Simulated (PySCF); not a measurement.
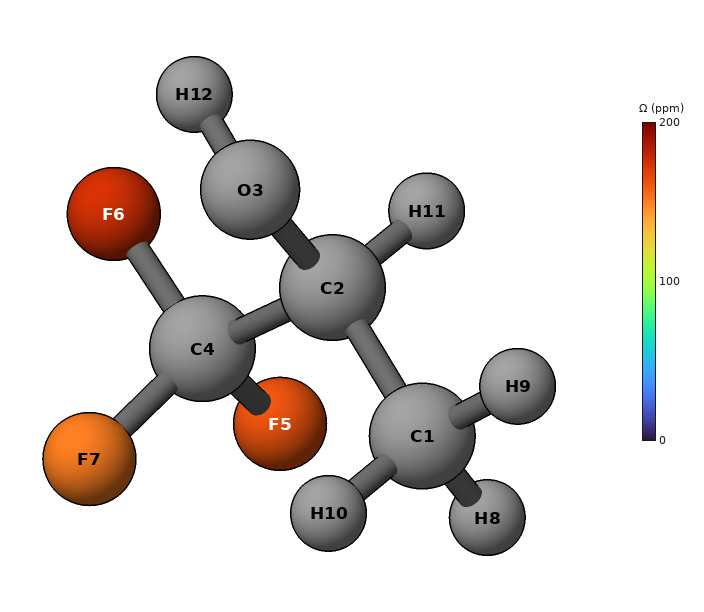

The F atoms are coloured by the span of their shielding tensor. The geometry was computed by an optimisation with PBE0-D3(BJ)/def2-SVP. No frequency run is at hand to confirm it as a minimum. Level of theory: GIAO PBE0/cc-pVTZ NMR shielding, non-relativistic, gas phase (PySCF 2.14.0). Principal shieldings σ11 ≤ σ22 ≤ σ33, span Ω = σ33 − σ11, skew κ = 3(σiso − σ22)/Ω.

Give the shielding tensors of the F atoms.

| atom | σ11 | σ22 | σ33 | σiso | Ω | κ |
| --- | --- | --- | --- | --- | --- | --- |
| F5 | 187.9 | 280.1 | 349.2 | 272.4 | 161.3 | −0.14 |
| F6 | 181.7 | 279.4 | 356.6 | 272.6 | 174.9 | −0.12 |
| F7 | 201.5 | 300.3 | 351.7 | 284.5 | 150.2 | −0.32 |

Shieldings and span in ppm.

Timing: the PBE0/cc-pVTZ NMR shielding run behind this (12 atoms in its input) took 51 s of wall time on one thread of Arm Neoverse V1, with a peak memory of 1.1 GiB. The host was shared, so the time is rough.
